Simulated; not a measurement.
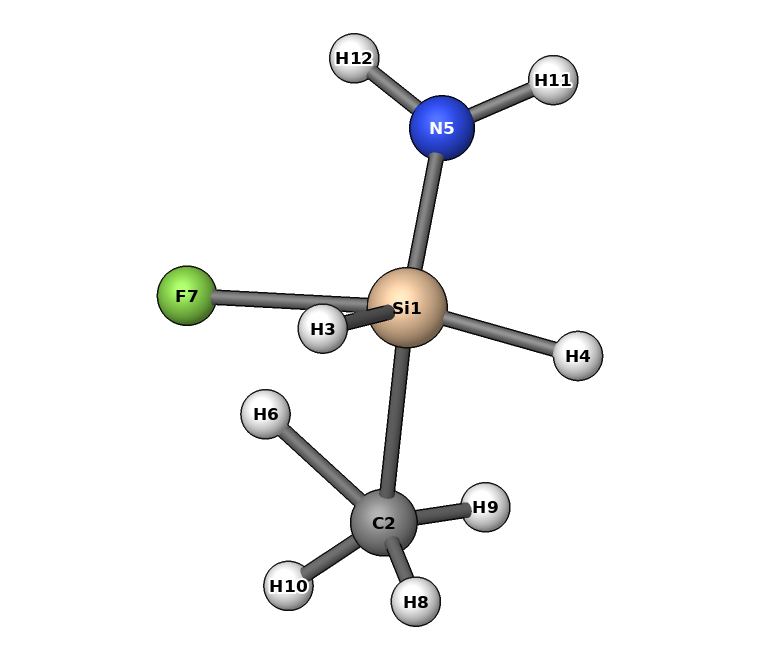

The questions are on Mulliken charges. Computed geometry: PBE0-D4/def2-TZVP saddle-point search. Properties computed with RKS PBE0-D4/def2-TZVP.

Give the Mulliken charges atom by atom.

| atom | value (e) |
| --- | --- |
| Si1 | 0.35 |
| C2 | −0.57 |
| H3 | −0.04 |
| H4 | −0.07 |
| N5 | −0.60 |
| H6 | 0.34 |
| F7 | −0.39 |
| H8 | 0.16 |
| H9 | 0.16 |
| H10 | 0.17 |
| H11 | 0.24 |
| H12 | 0.25 |

Mulliken values depend strongly on the basis set and can even reverse the polarity of a bond.

The run behind this (12 atoms in its input) took 60 s of wall time on 4 threads (processor not recorded). The program was a development build.
